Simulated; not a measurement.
# Cu(111): molecular dynamics, part 2 of 2

The plan is to see how the atoms of the slab or sheet move when hot. The start is relaxed first. Runs: 280 steps of 3 fs under a Nosé-Hoover thermostat at 700 K; 300 steps of 4.5 fs under a Langevin thermostat at 1400 K. The slab cell is 2×2, 3 layers thick.

DFT PBEsol, plane waves, PAW, scalar-relativistic, no spin polarisation. The steps go on from the part before.

### Step 7. Snapshots as a file

Extended XYZ, with forces in eV/Å:

```xyz
12
Lattice="5.105 0.000 0.000 2.553 4.421 0.000 0.000 0.000 15.168" Properties=species:S:1:pos:R:3:forces:R:3 pbc="T T T" time_fs=105.0 T=350 dE=0.5435
Cu    1.276    0.737    1.000   -0.076    0.064   -0.031
Cu    3.829    0.737    1.000    0.277    0.087   -0.553
Cu    2.553    2.948    1.000   -0.102   -0.135    0.085
Cu    5.105    2.948    1.000    0.154   -0.200   -0.003
Cu    0.028    1.382    3.034    0.792    0.561   -0.330
Cu    2.660    1.277    2.955   -1.286    1.865    0.433
Cu    1.281    3.800    2.967    0.906   -2.262   -0.085
Cu    3.863    3.614    2.947   -0.422   -0.393    0.200
Cu    0.076   -0.182    5.004    0.086   -0.283   -0.080
Cu    2.585   -0.235    4.883   -0.201    0.201    0.757
Cu    1.306    2.065    5.083    0.384   -0.106   -0.506
Cu    3.922    1.920    4.982   -0.512    0.601    0.112
12
Lattice="5.105 0.000 0.000 2.553 4.421 0.000 0.000 0.000 15.168" Properties=species:S:1:pos:R:3:forces:R:3 pbc="T T T" time_fs=210.0 T=617 dE=0.6026
Cu    1.276    0.737    1.000    0.130   -0.088    0.212
Cu    3.829    0.737    1.000   -0.083   -0.240   -0.242
Cu    2.553    2.948    1.000    0.018   -0.059    0.439
Cu    5.105    2.948    1.000    0.151   -0.146    0.086
Cu   -0.077    1.212    2.982    1.152    0.181    0.333
Cu    2.697    1.204    3.076   -1.009    0.726    0.137
Cu    1.252    3.442    3.128    0.748   -0.558   -0.469
Cu    4.035    3.509    3.075   -1.272    0.031    0.134
Cu   -0.004   -0.297    4.963    0.510   -0.077    0.339
Cu    2.730   -0.276    5.328   -0.512   -0.103   -0.555
Cu    1.299    1.772    5.072    0.154    0.419   -0.243
Cu    3.888    2.000    5.107    0.015   -0.085   -0.171
12
Lattice="5.105 0.000 0.000 2.553 4.421 0.000 0.000 0.000 15.168" Properties=species:S:1:pos:R:3:forces:R:3 pbc="T T T" time_fs=315.0 T=659 dE=0.8167
Cu    1.276    0.737    1.000   -0.057   -0.183    0.252
Cu    3.829    0.737    1.000    0.052   -0.102    0.474
Cu    2.553    2.948    1.000   -0.033   -0.109   -0.066
Cu    5.105    2.948    1.000   -0.093   -0.053    0.286
Cu    0.125    1.230    3.176   -0.995   -0.631   -0.260
Cu    2.481    1.258    3.089    0.842   -1.319   -0.319
Cu    1.311    3.285    3.083   -0.744    1.542   -0.068
Cu    3.664    3.279    3.092    1.247    0.885   -0.007
Cu    0.120   -0.382    5.384   -0.277    0.443   -0.621
Cu    2.511   -0.350    4.962    0.333    0.118    0.167
Cu    1.392    2.006    5.194   -0.319   -0.522   -0.007
Cu    3.886    1.814    5.092    0.043   -0.069    0.169
12
Lattice="5.105 0.000 0.000 2.553 4.421 0.000 0.000 0.000 15.168" Properties=species:S:1:pos:R:3:forces:R:3 pbc="T T T" time_fs=420.0 T=971 dE=0.8341
Cu    1.276    0.737    1.000   -0.017   -0.263   -0.189
Cu    3.829    0.737    1.000   -0.116    0.005    0.227
Cu    2.553    2.948    1.000    0.405   -0.151   -0.635
Cu    5.105    2.948    1.000   -0.128   -0.120    0.063
Cu    0.059    1.217    3.039   -1.282    0.416    0.054
Cu    2.360    1.461    3.000    2.083   -1.800    0.105
Cu    1.420    3.454    2.921   -1.722    1.617    1.107
Cu    3.826    3.490    3.050    0.775   -0.092    0.189
Cu    0.014   -0.296    5.131   -0.271   -0.419   -0.360
Cu    2.539   -0.443    5.148    0.225    0.192   -0.466
Cu    1.259    1.788    5.046   -0.007    0.510    0.326
Cu    3.770    1.812    5.113    0.056    0.104   -0.421
12
Lattice="5.105 0.000 0.000 2.553 4.421 0.000 0.000 0.000 15.168" Properties=species:S:1:pos:R:3:forces:R:3 pbc="T T T" time_fs=525.0 T=1177 dE=0.5504
Cu    1.276    0.737    1.000    0.048    0.017   -0.397
Cu    3.829    0.737    1.000    0.055   -0.199   -0.213
Cu    2.553    2.948    1.000   -0.055    0.043    0.017
Cu    5.105    2.948    1.000   -0.231    0.115   -0.217
Cu    0.004    1.472    2.921   -0.704   -0.207    0.373
Cu    2.606    1.402    2.940   -0.169    0.295    0.443
Cu    1.127    3.554    3.016    0.643    0.552    0.559
Cu    3.704    3.820    2.997    0.421   -1.064    0.334
Cu    0.026   -0.294    5.079   -0.560    0.154   -0.123
Cu    2.578   -0.259    5.310   -0.002   -0.006   -0.789
Cu    1.193    1.840    4.948    0.366    0.488    0.086
Cu    3.773    2.010    4.971    0.186   -0.189   -0.072
12
Lattice="5.105 0.000 0.000 2.553 4.421 0.000 0.000 0.000 15.168" Properties=species:S:1:pos:R:3:forces:R:3 pbc="T T T" time_fs=630.0 T=471 dE=0.7750
Cu    1.276    0.737    1.000   -0.191   -0.123    0.232
Cu    3.829    0.737    1.000   -0.001    0.038   -0.094
Cu    2.553    2.948    1.000   -0.048    0.075    0.428
Cu    5.105    2.948    1.000   -0.016   -0.074    0.122
Cu   -0.109    1.457    3.035    1.077   -0.479   -0.033
Cu    2.478    1.391    3.007   -0.495    1.354   -0.283
Cu    1.114    3.820    3.027    1.754   -1.367   -0.362
Cu    3.899    3.531    3.123   -1.909    0.468   -1.159
Cu   -0.043    0.009    5.204    0.284   -0.093   -0.574
Cu    2.441   -0.005    4.869    0.287    0.287    1.896
Cu    1.356    2.309    5.097   -0.321   -0.393   -0.459
Cu    3.887    2.102    5.045   -0.421    0.308    0.284
12
Lattice="5.105 0.000 0.000 2.553 4.421 0.000 0.000 0.000 15.168" Properties=species:S:1:pos:R:3:forces:R:3 pbc="T T T" time_fs=735.0 T=642 dE=0.4092
Cu    1.276    0.737    1.000    0.134    0.097    0.103
Cu    3.829    0.737    1.000   -0.025   -0.011    0.033
Cu    2.553    2.948    1.000    0.032   -0.098    0.319
Cu    5.105    2.948    1.000    0.038    0.146   -0.237
Cu   -0.004    1.574    2.945    0.343   -0.431    0.312
Cu    2.700    1.406    3.121   -0.833    0.838   -0.213
Cu    1.261    3.700    3.008    0.620   -0.140   -0.134
Cu    3.916    3.760    3.000   -0.590   -0.018    0.188
Cu   -0.015    0.105    4.905   -0.060    0.334    0.160
Cu    2.626    0.185    5.230   -0.424   -0.062   -0.438
Cu    1.094    2.350    4.992    0.598   -0.209    0.077
Cu    3.741    2.468    5.092    0.167   -0.448   -0.170
12
Lattice="5.105 0.000 0.000 2.553 4.421 0.000 0.000 0.000 15.168" Properties=species:S:1:pos:R:3:forces:R:3 pbc="T T T" time_fs=840.0 T=532 dE=0.6873
Cu    1.276    0.737    1.000   -0.010    0.238   -0.359
Cu    3.829    0.737    1.000   -0.033    0.181    0.145
Cu    2.553    2.948    1.000    0.178    0.535   -0.921
Cu    5.105    2.948    1.000   -0.020    0.126    0.272
Cu    0.056    1.575    3.049   -0.770    0.791   -0.269
Cu    2.480    1.780    2.905    1.198   -1.893    1.034
Cu    1.427    3.783    2.999   -1.677    0.912    0.259
Cu    3.790    3.943    2.986    1.056   -0.940    0.433
Cu   -0.083    0.261    5.035    0.248   -0.575    0.148
Cu    2.469    0.116    5.025    0.486    0.103   -0.350
Cu    1.411    2.328    5.016   -0.504    0.348    0.029
Cu    3.867    2.369    5.058   -0.154    0.174   -0.421
```

Reading of run 1. Against a set 700 K the second half averages 674 K with a spread of 259 K (in equilibrium 8 atoms would scatter by about 202 K, over a far longer run). The conserved energy strays from its start by at most 0.42 meV/atom, 0.8 % of the mean kinetic energy, so a step of 3 fs is short enough over this time. The farthest move is 0.61 Å, against a mean nearest distance of 2.5 Å at the start: no atom has changed site so far.

### Step 8. Run 2

300 steps of 4.5 fs under a Langevin thermostat at 1400 K, starting from the last frame of an earlier run, with new velocities.

Contents of input.yaml:

```yaml
accuracy: low
crystal:
  lattice:
    - [5.105311, 0.0, 0.0]
    - [2.552655, 4.421329, 0.0]
    - [0.0, 0.0, 15.168469]
  atoms:
    - { symbol: Cu, position: [0.16666667, 0.16666668, 0.06592622] }
    - { symbol: Cu, position: [0.66666665, 0.16666672, 0.06592622] }
    - { symbol: Cu, position: [0.16666668, 0.6666667, 0.06592622] }
    - { symbol: Cu, position: [0.66666666, 0.66666673, 0.06592622] }
    - { symbol: Cu, position: [-0.16714392, 0.35634752, 0.20101364] }
    - { symbol: Cu, position: [0.28444438, 0.40265009, 0.19150574] }
    - { symbol: Cu, position: [-0.14825223, 0.85571557, 0.19772492] }
    - { symbol: Cu, position: [0.29649578, 0.89191601, 0.19685331] }
    - { symbol: Cu, position: [-0.04569692, 0.05906533, 0.33191972] }
    - { symbol: Cu, position: [0.47037162, 0.02630046, 0.33127844] }
    - { symbol: Cu, position: [0.01306343, 0.52646847, 0.33065809] }
    - { symbol: Cu, position: [0.48955965, 0.53575744, 0.33346491] }
basis:
  ecutwfc: 420.0
kpoints:
  mp_grid: { grid: [2, 2, 1] }
hamiltonian:
  xc: pbesol
  pseudopotentials: { kind: paw, paw: { folder: soft_1 } }
scf:
  occupations: { method: fermi_dirac, width: 0.15 }
  lower_state_search: "off"
md:
  timestep: 4.5
  n_steps: 300
  ensemble: nvt_langevin
  temperature: 1400.0
  initial_velocities: maxwell_boltzmann
  seed: 423204
  friction: 0.05
  constraints: [{ sites: [0, 1, 2, 3] }]
```

The run is started by

```sh
> dft run input.yaml --threads 2 --pin off --max-ram 5120MiB --backend cpu --events-out ev --progress --plain --runs-dir out
```

The log of the run, cut to the lines that bear on the results:

```text
Warning: md: disabling space-group detection — thermal motion breaks the input geometry's symmetry, so no spatial operation reduces the k-mesh or symmetrises the density; time reversal is kept, so that k and −k are solved as one point where they differ and the mesh holds both, and exact [...]
Warning: <dir> the record states the generating functional pbe (its physics header spells it `PBE`), which answers neither for hamiltonian.xc's functional nor for the pbesol family's — results may be inconsistent (PPs are generated against a specific XC)
Warning: RAYON_NUM_THREADS=2 ignored (pool sized by the plan → 2); use --threads N
band count auto-derived: 140 (N_el = 228.0; filled up to band 114; 137 by the electrons, moments and atoms)
[...]
Pseudopotentials: kind: paw
Pseudopotential: Cu, paw, valence charge 19, recommended cutoff 420 eV (normal), <dir>
Functional definition: PBEsol
[...]
Crystal: 12 atoms, lattice volume = 342.387 Å³
Basis set: ecut = 420 eV, 6741 PW (Γ), exchange–correlation on 72×72×216 points (8 copies of the dense FFT grid, shifted against one another)
Bands: 140, of which v1, the nominal top of the filled ones, is band 114 counted from 1 (113 counted from 0)
Symmetry: 1 space group operations
k-points: 4
[...]
SCF iter   1: F=—  HF=-79070.711696 eV  |F-HF|=—  |Δ(HF+E_count)|=         —  Δρ=1.81e-1  dr2=6.77e1  ethr=3.10e-3  ⟨swp⟩=6.2  Hψ=2236  notcnv=0  defer=35
[...]
md step     0: t =     0.00 fs  T =  1400.0 K  F+E_penalty+E_count = -79058.66783861 eV  E_kin = 1.447712 eV  (16 SCF iters)
[...]
md step    10: t =    45.00 fs  T =  1185.6 K  F+E_penalty+E_count = -79058.29382483 eV  E_kin = 1.226031 eV  (12 SCF iters)
[...]
md step    20: t =    90.00 fs  T =  1487.7 K  F+E_penalty+E_count = -79058.52249948 eV  E_kin = 1.538380 eV  (11 SCF iters)
[...]
md step    30: t =   135.00 fs  T =  1489.8 K  F+E_penalty+E_count = -79058.16332234 eV  E_kin = 1.540569 eV  (12 SCF iters)
[...]
md step    39: t =   175.50 fs  T =  1483.9 K  F+E_penalty+E_count = -79057.93716841 eV  E_kin = 1.534490 eV  (10 SCF iters)
md step    40: t =   180.00 fs  T =  1945.6 K  F+E_penalty+E_count = -79058.03719659 eV  E_kin = 2.011936 eV  (12 SCF iters)
```

### Step 9. More of the same log: dynamics from the last frame of the run before

Output, continued, cut to the lines that bear on the results:

```text
md step    41: t =   184.50 fs  T =  2304.8 K  F+E_penalty+E_count = -79058.18766688 eV  E_kin = 2.383360 eV  (11 SCF iters)
[...]
md step    64: t =   288.00 fs  T =  1125.5 K  F+E_penalty+E_count = -79057.97582511 eV  E_kin = 1.163886 eV  (10 SCF iters)
[...]
md step    87: t =   391.50 fs  T =  1885.8 K  F+E_penalty+E_count = -79058.29653711 eV  E_kin = 1.950021 eV  (11 SCF iters)
[...]
md step   110: t =   495.00 fs  T =   880.0 K  F+E_penalty+E_count = -79057.00056355 eV  E_kin = 0.909947 eV  (12 SCF iters)
[...]
md step   133: t =   598.50 fs  T =  1617.1 K  F+E_penalty+E_count = -79057.91543466 eV  E_kin = 1.672225 eV  (12 SCF iters)
md step   299: t =  1345.50 fs  T =  1469.3 K  F+E_penalty+E_count = -79057.11030850 eV  E_kin = 1.519390 eV  (11 SCF iters)
[...]
md step   300: t =  1350.00 fs  T =  1494.0 K  F+E_penalty+E_count = -79057.15187639 eV  E_kin = 1.544887 eV  (12 SCF iters)
SCF converged after 12 iterations
Free energy (F): -79057.151876 eV
[...]
E sigma→0 (E₀):  -79056.816178 eV
Entropy (-TS):   -0.671397 eV (-55.950 meV/atom)
Fermi energy:    3.826626 eV
[...]
--- Forces (eV/Å), atoms counted from 1 ---
  atom   1  Cu     0.49916283    -0.20259562    -0.34094354
  atom   2  Cu    -0.02370065    -0.13939411     0.19797917
  atom   3  Cu     0.00824263    -0.00870453     0.58386963
  atom   4  Cu     0.17857170     0.03749656     0.41793728
  atom   5  Cu     0.93084430    -0.37724263     0.77002146
  atom   6  Cu    -2.16713512    -0.14765008     0.30683941
  atom   7  Cu     0.66903249    -1.21945145    -1.06222538
  atom   8  Cu     0.09311340     1.77725874    -0.56362377
[...]
--- MD trajectory: 300 steps, t = 0.0 → 1350.0 fs ---
  final state: T = 1494.0 K   F+E_penalty+E_count = -79057.15187639 eV   E_kin = 1.544887 eV
```

Wall time 30 min (2 threads of Arm Neoverse V2, shared host); peak memory 0.98 GiB.

### Step 10. The trajectory

The trajectory, every 16 steps (energies from step 0); msd is the mean square displacement from the start, of the atoms that may move:

```csv
time (fs),T (K),potential energy change (meV/atom),msd Cu (Å²)
0.0,1400,0.0,0.000
72.0,1236,29.4,0.057
144.0,1289,22.2,0.078
216.0,992,7.7,0.036
288.0,1126,57.7,0.059
360.0,1515,27.9,0.104
432.0,1491,32.5,0.053
504.0,1505,122.1,0.106
576.0,1558,73.0,0.150
648.0,1442,43.9,0.235
720.0,1840,44.6,0.262
792.0,1537,44.1,0.312
864.0,2199,91.3,0.371
936.0,1496,118.8,0.599
1008.0,1852,74.9,0.615
1080.0,2021,108.2,0.794
1152.0,1351,84.8,0.783
1224.0,1525,125.3,0.857
1296.0,1138,70.7,0.616
1350.0,1494,126.3,0.768
```

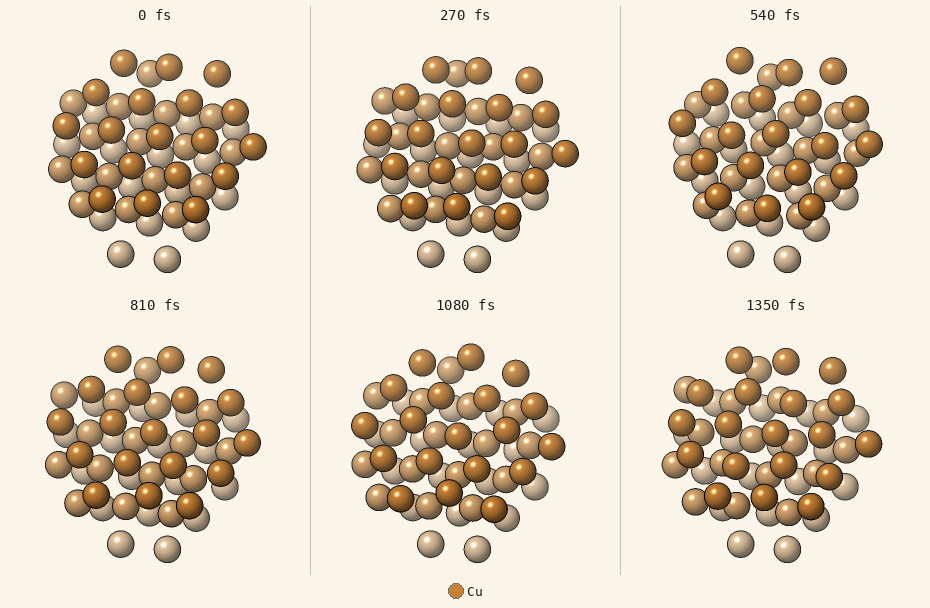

Six frames of the run, seen from above, slightly tilted. Each atom of the cell is drawn once, with copies of the slab's atoms added to fill out the patch; deeper layers are paler. Atoms are followed across the cell's faces.

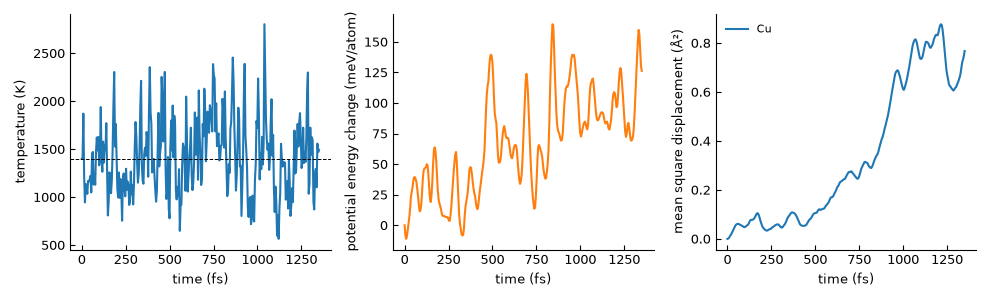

Time series of the run, each on its own scale. The dashed line is the set temperature.

### Step 11. Frames from the trajectory

Extended XYZ, with forces in eV/Å:

```xyz
12
Lattice="5.105 0.000 0.000 2.553 4.421 0.000 0.000 0.000 15.168" Properties=species:S:1:pos:R:3:forces:R:3 pbc="T T T" time_fs=171.0 T=1177 dE=0.7647
Cu    1.276    0.737    1.000   -0.138    0.386   -0.131
Cu    3.829    0.737    1.000    0.462    0.135   -0.856
Cu    2.553    2.948    1.000    0.230   -0.253   -0.614
Cu    5.105    2.948    1.000   -0.449    0.269   -1.837
Cu   -0.113    1.899    2.947    0.559   -3.110    0.741
Cu    2.748    1.365    2.920   -1.617    0.730    0.247
Cu    1.230    3.624    2.772    1.570    1.199    1.436
Cu    3.718    3.811    2.911   -1.157    0.638   -0.032
Cu   -0.293    0.268    5.007    0.868   -0.669   -0.746
Cu    2.446   -0.152    4.713    0.307    0.899    1.086
Cu    1.356    2.288    4.829   -0.219   -0.345    0.097
Cu    3.727    2.335    4.883   -0.419    0.120    0.609
12
Lattice="5.105 0.000 0.000 2.553 4.421 0.000 0.000 0.000 15.168" Properties=species:S:1:pos:R:3:forces:R:3 pbc="T T T" time_fs=337.5 T=2212 dE=-0.0337
Cu    1.276    0.737    1.000    0.294    0.162   -0.749
Cu    3.829    0.737    1.000    0.136   -0.046   -0.306
Cu    2.553    2.948    1.000    0.094   -0.019   -0.310
Cu    5.105    2.948    1.000    0.210    0.221   -0.376
Cu    0.180    1.557    2.885   -0.302    0.358    1.247
Cu    2.740    1.523    2.955   -0.166    0.189    0.630
Cu    1.547    3.769    2.988   -0.669   -0.212    0.350
Cu    3.938    3.836    2.908    0.544   -0.380    0.918
Cu    0.119    0.304    5.196    0.832   -0.436   -0.641
Cu    2.966    0.090    4.970   -1.370    0.445   -0.118
Cu    1.419    2.300    5.061    0.514    0.080   -0.484
Cu    4.002    2.536    4.946   -0.117   -0.362   -0.160
12
Lattice="5.105 0.000 0.000 2.553 4.421 0.000 0.000 0.000 15.168" Properties=species:S:1:pos:R:3:forces:R:3 pbc="T T T" time_fs=504.0 T=1505 dE=1.4653
Cu    1.276    0.737    1.000   -0.106    0.458   -0.010
Cu    3.829    0.737    1.000   -0.359    1.270   -1.726
Cu    2.553    2.948    1.000    0.189    0.142   -0.583
Cu    5.105    2.948    1.000    0.194   -0.225    0.337
Cu    0.396    1.583    3.385   -0.823    1.522   -1.400
Cu    2.635    1.948    3.065    1.143   -0.683    0.189
Cu    1.580    4.173    2.844   -0.518   -1.444    2.216
Cu    4.136    3.972    2.988    0.122   -0.852    0.659
Cu   -0.179    0.318    5.131    1.575   -2.294    0.649
Cu    2.614    0.193    5.113   -0.472   -1.051   -0.385
Cu    1.646    2.290    5.278   -1.564    1.070    0.229
Cu    3.890    2.232    5.207    0.619    2.087   -0.175
12
Lattice="5.105 0.000 0.000 2.553 4.421 0.000 0.000 0.000 15.168" Properties=species:S:1:pos:R:3:forces:R:3 pbc="T T T" time_fs=675.0 T=1463 dE=0.8260
Cu    1.276    0.737    1.000    0.006    0.186    0.200
Cu    3.829    0.737    1.000    0.199   -0.037    0.280
Cu    2.553    2.948    1.000    0.034    0.018    0.426
Cu    5.105    2.948    1.000    0.191   -0.162    0.289
Cu    0.334    1.458    3.275   -1.207   -0.012   -0.871
Cu    2.841    1.481    3.103    0.112    0.695   -0.417
Cu    1.365    3.715    3.172    0.925   -0.408   -0.462
Cu    4.039    3.762    3.033   -1.009   -0.977   -0.791
Cu    0.130   -0.295    5.358    0.172   -0.602   -0.507
Cu    2.478   -0.049    4.922    1.016   -1.718    1.346
Cu    1.556    1.944    5.106   -0.531    1.548    0.970
Cu    3.992    1.621    5.556    0.091    1.469   -0.462
12
Lattice="5.105 0.000 0.000 2.553 4.421 0.000 0.000 0.000 15.168" Properties=species:S:1:pos:R:3:forces:R:3 pbc="T T T" time_fs=846.0 T=1716 dE=1.9594
Cu    1.276    0.737    1.000    0.182    0.056   -0.379
Cu    3.829    0.737    1.000    0.762   -0.316   -1.093
Cu    2.553    2.948    1.000    0.143   -0.022    0.405
Cu    5.105    2.948    1.000    0.144   -0.225    0.409
Cu    0.456    1.135    3.131   -3.293    2.590   -0.451
Cu    3.036    1.095    2.998    0.920    2.283    1.164
Cu    1.532    3.134    3.275    0.568    1.891   -1.171
Cu    4.187    3.918    3.082    0.480   -5.792   -0.016
Cu    0.254   -0.160    5.149   -0.249   -0.872    0.177
Cu    2.683   -0.003    5.235    0.649   -0.417   -0.140
Cu    1.358    2.054    5.203    1.752   -0.058    1.230
Cu    4.281    1.951    4.976   -2.059    0.882   -0.134
12
Lattice="5.105 0.000 0.000 2.553 4.421 0.000 0.000 0.000 15.168" Properties=species:S:1:pos:R:3:forces:R:3 pbc="T T T" time_fs=1012.5 T=1184 dE=0.9434
Cu    1.276    0.737    1.000    0.523   -0.235   -0.315
Cu    3.829    0.737    1.000   -0.038   -0.102    0.172
Cu    2.553    2.948    1.000    0.321   -0.066    0.051
Cu    5.105    2.948    1.000   -0.056   -0.009    0.235
Cu    0.268    1.169    3.008    0.104   -0.481    0.754
Cu    3.087    1.283    3.333   -1.670   -0.922    0.027
Cu    1.365    3.235    3.049    0.415    0.811    0.590
Cu    3.995    3.391    3.284    0.664    0.724   -0.682
Cu    0.190   -0.526    5.148    0.135    0.351    0.240
Cu    2.864   -0.360    5.672    0.015   -0.252   -0.610
Cu    1.740    1.818    5.829   -0.248   -0.135   -0.527
Cu    4.393    1.749    5.295   -0.166    0.316    0.064
12
Lattice="5.105 0.000 0.000 2.553 4.421 0.000 0.000 0.000 15.168" Properties=species:S:1:pos:R:3:forces:R:3 pbc="T T T" time_fs=1179.0 T=1381 dE=1.1079
Cu    1.276    0.737    1.000    0.457   -0.165   -0.142
Cu    3.829    0.737    1.000   -0.040    0.007    0.556
Cu    2.553    2.948    1.000    0.086   -0.129   -0.007
Cu    5.105    2.948    1.000    0.708   -0.195   -0.708
Cu    0.311    1.182    3.071    0.003   -0.423    0.523
Cu    2.954    0.837    3.494   -0.811    0.583   -0.701
Cu    1.673    3.299    3.240   -0.686   -0.604   -0.846
Cu    4.131    3.229    2.970   -0.699    0.363    1.287
Cu    0.233   -0.904    5.164    0.020    1.212    0.663
Cu    2.695   -0.493    5.673    0.875   -0.888   -0.468
Cu    1.465    1.381    5.444   -0.213    0.995   -0.408
Cu    4.230    1.763    5.202    0.301   -0.755    0.252
12
Lattice="5.105 0.000 0.000 2.553 4.421 0.000 0.000 0.000 15.168" Properties=species:S:1:pos:R:3:forces:R:3 pbc="T T T" time_fs=1350.0 T=1494 dE=1.5160
Cu    1.276    0.737    1.000    0.499   -0.203   -0.341
Cu    3.829    0.737    1.000   -0.024   -0.139    0.198
Cu    2.553    2.948    1.000    0.008   -0.009    0.584
Cu    5.105    2.948    1.000    0.179    0.037    0.418
Cu    0.229    1.129    3.016    0.931   -0.377    0.770
Cu    3.039    1.148    3.311   -2.167   -0.148    0.307
Cu    1.360    3.461    3.447    0.669   -1.220   -1.062
Cu    4.074    3.127    3.269    0.093    1.777   -0.564
Cu    0.330   -0.846    5.228   -0.229    1.073    0.624
Cu    2.940   -0.253    5.488    0.333   -0.928   -0.025
Cu    1.506    1.474    5.654    0.671    0.756   -0.415
Cu    4.436    1.867    5.471   -0.962   -0.621   -0.494
```

On run 2: Against a set 1400 K the second half averages 1471 K with a spread of 420 K (in equilibrium 8 atoms would scatter by about 404 K, over a far longer run). The atom that moves most swings out by 1.26 Å (the median distance to the nearest neighbour, bonds to H left out, is 2.38 Å), and none ends a neighbour distance from its start.

### Step 12. Results

The summary covers parts 1 to 2.

```
                                     quantity                                    value
                      relaxation of the start                  3 moves, 0.153 eV lower
                                run 1: length                        280 steps of 3 fs
      run 1: temperature, first and last step                            700 and 532 K
              run 1: temperature, second half           mean 674 K, from 158 to 1178 K
         run 1: potential energy, second half  +59 meV/atom from this run's first step
run 1: largest change of the conserved energy                            0.42 meV/atom
 run 1: mean square displacement, second half                              Cu 0.059 Å²
                                run 2: length                      300 steps of 4.5 fs
      run 2: temperature, first and last step                          1400 and 1494 K
              run 2: temperature, second half          mean 1471 K, from 565 to 2803 K
         run 2: potential energy, second half  +92 meV/atom from this run's first step
 run 2: mean square displacement, second half                              Cu 0.576 Å²
```

Mean temperatures of the second halves: 674 K, 1471 K. In the last run: the atom that moves most swings out by 1.26 Å (the median distance to the nearest neighbour, bonds to H left out, is 2.38 Å), and none ends a neighbour distance from its start. Averages from a run of 1350 fs with 12 atoms are rough. Accuracy level and mesh were kept low to afford the steps.
